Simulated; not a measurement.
# GaAs: single-point calculation

System: GaAs (4 atoms in the cell).
Method: DFT PBE, scalar-relativistic, plane waves, PAW, no spin polarisation.

The structure was built on a prototype by a generator; it need not be a known phase. Figures and captions count atoms from 1; the log counts them from 0 in places.

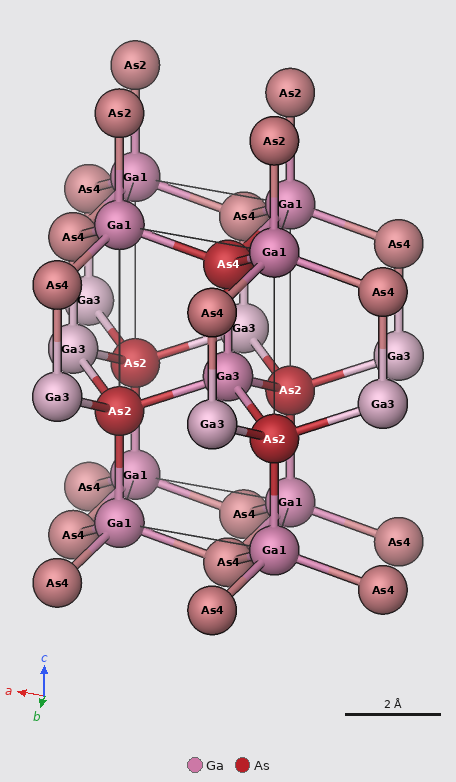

**Figure 1.** The structure (ball-and-stick view of the cell of the calculation, seen at an oblique angle; neighbours outside the cell are drawn fainter; atoms are numbered from 1 in the order of the input).

Input
```yaml
crystal:
  lattice:
    - [3.99777, 0.0, 0.0]
    - [-1.998885, 3.46217, 0.0]
    - [0.0, 0.0, 6.52833]
  atoms:
    - { symbol: Ga, position: [0.0, 0.0, 0.0] }
    - { symbol: As, position: [0.0, 0.0, 0.375] }
    - { symbol: Ga, position: [0.33333333, 0.66666667, 0.5] }
    - { symbol: As, position: [0.33333333, 0.66666667, 0.875] }
basis:
  ecutwfc: 420
kpoints:
  mp_grid: { grid: [6, 6, 4] }
hamiltonian:
  xc: pbe
scf:
  occupations: { method: gaussian, width: 0.1 }
output:
  forces: true
  stress: true
  eigenvalues: true
```

Run on 1 thread of Intel Xeon (Sapphire Rapids), 64 GiB of memory available, shared host.

Launch command:
```bash
dft run input.yaml --threads 1 --pin off --max-ram 2560MiB --backend cpu --events-out ev --progress --plain --runs-dir out
```

Output
```
Engine: dft, x86_64-unknown-linux-gnu
Pseudopotentials: kind: paw
Pseudopotential: Ga, paw, valence charge 13, recommended cutoff 420 eV (normal), Ga.paw
Pseudopotential: As, paw, valence charge 15, recommended cutoff 420 eV (normal), As.paw
Functional definition: PBE
  parameter kappa = 0.804
  parameter beta = 0.06672455060314922
  exchange = pbe_x(kappa = kappa, mu = beta*pi^2/3)
  correlation = pbe_c(beta = beta)
Crystal: 4 atoms, lattice volume = 90.358 Å³
Basis set: ecut = 420 eV, 1761 PW (Γ), exchange–correlation on 54×54×90 points (8 copies of the dense FFT grid, shifted against one another)
Bands: 34, of which v1, the nominal top of the filled ones, is band 28 counted from 1 (27 counted from 0)
Symmetry: 12 space group operations
Space group: P63mc (ITA 186), of the structure as read, at distance tolerance 4.5e-5 Å
k-points: 21 of 144 (time reversal used)
Non-local potential: Ga, projectors of the file, l = 0: 2, l = 1: 2, l = 2: 3, l = 3: 1
Non-local potential: As, projectors of the file, l = 0: 2, l = 1: 2, l = 2: 3, l = 3: 1
PAW form: soft (Blöchl's): semilocal exchange-correlation on the pseudo side does not see the compensation charge
PAW one-centre angular grid: Ga, 590 points (default); XC on 64 Gauss nodes
PAW one-centre angular grid: As, 590 points (default); XC on 64 Gauss nodes
Initial density: superposition of atomic densities (neutral atoms: chi_scale 0, normalization atom), corrected by the library's trained network
Initial wavefunctions: pseudopotential atomic-orbital guess
Functional: x = pbe(κ = 0.804, μ = 0.2195149727645171), c = pbe(β = 0.06672455060314922)
SCF iter   1: F=—  HF=-17279.606825 eV  |F-HF|=—  |Δ(HF+E_count)|=         —  Δρ=1.49e-3  dr2=2.87e-3  ethr=1.77e-3  ⟨swp⟩=5.5  Hψ=2709  notcnv=0
preconditioner: auto → Resta (q_TF=auto, 2.519 Å⁻¹)  ε∞=3.6  [insulator: Δε(μ)=0.543 eV  Ē_g=14.654 eV  σ=0.100 eV  W_gap=1.00  n_scr=22 (ndim 8)  ℏωp=23.4 eV  f_vac=0.082  D(μ)=0.00/eV (n_scr^D=0)  ε∞_Penn≈3.6]
SCF iter   2: F=—  HF=-17279.604564 eV  |F-HF|=—  |Δ(HF+E_count)|=   2.26e-3  Δρ=8.10e-4  dr2=6.39e-4  ethr=5.13e-6  ⟨swp⟩=2.1  Hψ=1293  notcnv=0
SCF iter   3: F=—  HF=-17279.604430 eV  |F-HF|=—  |Δ(HF+E_count)|=   1.34e-4  Δρ=3.48e-4  dr2=1.61e-4  ethr=1.14e-6  ⟨swp⟩=2.0  Hψ=1056  notcnv=0
SCF iter   4: F=—  HF=-17279.604462 eV  |F-HF|=—  |Δ(HF+E_count)|=   3.28e-5  Δρ=1.48e-4  dr2=1.92e-5  ethr=2.87e-7  ⟨swp⟩=2.0  Hψ=853  notcnv=0
SCF iter   5: F=—  HF=-17279.604466 eV  |F-HF|=—  |Δ(HF+E_count)|=   3.59e-6  Δρ=5.13e-5  dr2=2.36e-6  ethr=3.42e-8  ⟨swp⟩=2.0  Hψ=1273  notcnv=0
SCF iter   6: F=—  HF=-17279.604467 eV  |F-HF|=—  |Δ(HF+E_count)|=   5.82e-7  Δρ=1.18e-5  dr2=1.58e-7  ethr=4.22e-9  ⟨swp⟩=2.0  Hψ=1273  notcnv=0
SCF iter   7: F=-17279.604467 eV  HF=-17279.604467 eV  |F-HF|=2.77e-8  |Δ(HF+E_count)|=   1.19e-7  Δρ=5.18e-6  dr2=1.73e-8  ethr=1.79e-10  ⟨swp⟩=7.7  Hψ=3039  notcnv=0
SCF 1 converged in 7 iterations: F = -17279.604467 eV  dr2 = 1.73e-8
  greatest PAW one-centre occupation: 0.999 electrons in one spin orbital (limit 2), on the As atom at site 3 (counted from 0), in its partial waves of l = 2
SCF converged after 7 iterations
Free energy (F): -17279.604467 eV
Harris-Foulkes:  -17279.604467 eV  (|F-HF|=2.77e-8)
Internal energy: -17279.604466 eV  (E = F + TS)
E sigma→0 (E₀):  -17279.604466 eV
Entropy (-TS):   -0.000001 eV (-0.000 meV/atom)
Fermi energy:    8.548526 eV
--- Per-component energies (eV) ---
  E_band       = -623.715331
  E_kinetic    = 439.079031
  E_local      = -7847.040821  (includes V_loc(G=0)·N_el)
  E_nonlocal   = -491.360991
  E_hartree    = 3955.106969
  E_xc         = -296.945677
  E_vxc        = -275.019519  (∫ρ·V_xc dr)
  E_paw        = -7648.843254  (= ΣΔE_a)
  E_vpaw       = -359.592524  (= ΣTr[D̂ρ^β])
  E_aug_tail   = -0.000259  (compensation charges beyond the density's cutoff)
  E_ewald      = -5389.599464
  E_smearing   = -0.000001  (= −TS)
  E_closure    = 0.000000  (closes the sum)
  Σ components = -17279.604467   (vs F -17279.604467, Δ=0.00e0)
--- Forces (eV/Å), atoms counted from 1 ---
  atom   1  Ga    -0.00000000    -0.00000000    -0.01076181
  atom   2  As     0.00000000    -0.00000000     0.01076096
  atom   3  Ga    -0.00000000     0.00000000    -0.01076181
  atom   4  As    -0.00000000     0.00000000     0.01076096
  max |Σ_I F_I| component: 1.70e-6 eV/Å
--- Stress (GPa, compression-positive) ---
        2.897243       0.000000       0.000000
       -0.000000       2.897243       0.000000
        0.000000      -0.000000       3.990884
  P = ⅓ Tr σ = 3.2618 GPa (32.618 kbar)
--- Band table (eV; the first three rows and the last of 21) ---
  k-point 0: bands = ["-26.9413", "-26.9411", "-26.9375", "-26.9375", "-26.9370", "-26.9370", "-26.9288", "-26.9288", "-26.9281", "-26.9281", "-6.6899", "-6.6066", "-6.6018", "-6.6018", "-6.5886", "-6.5886", "-6.5337", "-6.5337", "-6.5207", "-6.5207", "-4.5502", "-2.7594", "1.5531", "6.9777", "6.9777", "8.1423", "8.2675", "8.2675", "8.8177", "8.9049", "11.7282", "11.7282", "12.2181", "13.6753"]
  k-point 1: bands = ["-26.9413", "-26.9411", "-26.9375", "-26.9375", "-26.9371", "-26.9371", "-26.9287", "-26.9287", "-26.9282", "-26.9282", "-6.6787", "-6.6201", "-6.6003", "-6.6003", "-6.5909", "-6.5909", "-6.5314", "-6.5314", "-6.5223", "-6.5223", "-4.3664", "-3.1569", "2.3089", "6.2016", "7.1275", "7.1275", "8.0229", "8.0229", "9.1082", "10.0487", "11.9652", "11.9652", "12.3332", "13.2797"]
  k-point 2: bands = ["-26.9412", "-26.9412", "-26.9373", "-26.9373", "-26.9373", "-26.9373", "-26.9285", "-26.9285", "-26.9285", "-26.9285", "-6.6505", "-6.6505", "-6.5960", "-6.5960", "-6.5960", "-6.5960", "-6.5265", "-6.5265", "-6.5265", "-6.5265", "-3.8509", "-3.8509", "4.0488", "4.0488", "7.5314", "7.5314", "7.5314", "7.5314", "9.6697", "9.6697", "12.5552", "12.5552", "12.5552", "12.5552"]
  k-point 20: bands = ["-26.9405", "-26.9405", "-26.9372", "-26.9372", "-26.9370", "-26.9370", "-26.9281", "-26.9281", "-26.9281", "-26.9281", "-6.6993", "-6.6993", "-6.5738", "-6.5738", "-6.5738", "-6.5738", "-6.5302", "-6.5302", "-6.5298", "-6.5298", "-2.2060", "-2.2060", "1.5188", "1.5188", "4.4105", "4.4105", "6.5596", "6.5596", "10.3927", "10.3927", "13.0858", "13.0858", "14.4250", "14.4250"]
```

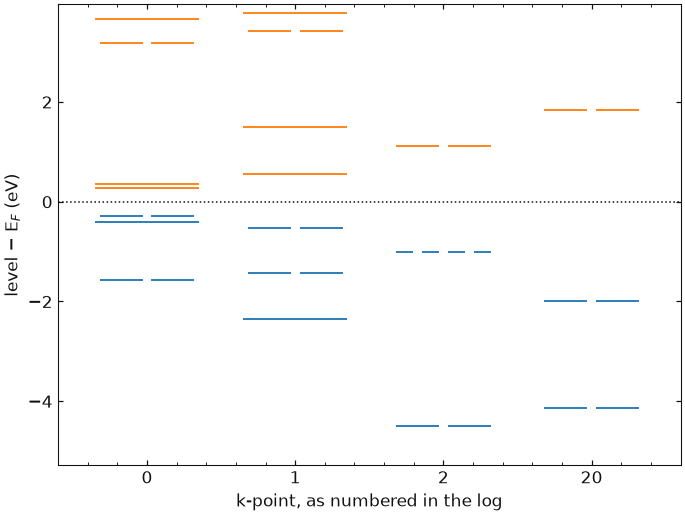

**Figure 2.** Kohn–Sham levels near the Fermi level (dotted) at the few k-points that the log prints; levels within 0.02 eV of each other stand side by side. Among these points the highest filled and lowest empty levels are 0.55 eV apart, which is the gap on the mesh.

Results in brief

- outcome: converged
- space group (tolerance 0.01 Å): P6₃mc (186)
- electrons treated: 56
- free energy: −17279.6045 eV
- Fermi energy: 8.549 eV
- gap on the k-point mesh: 0.55 eV
- pressure: 3.26 GPa
- largest force (length of the vector): 0.011 eV/Å
- wall time: 4.2 s
- peak memory: 0.39 GiB
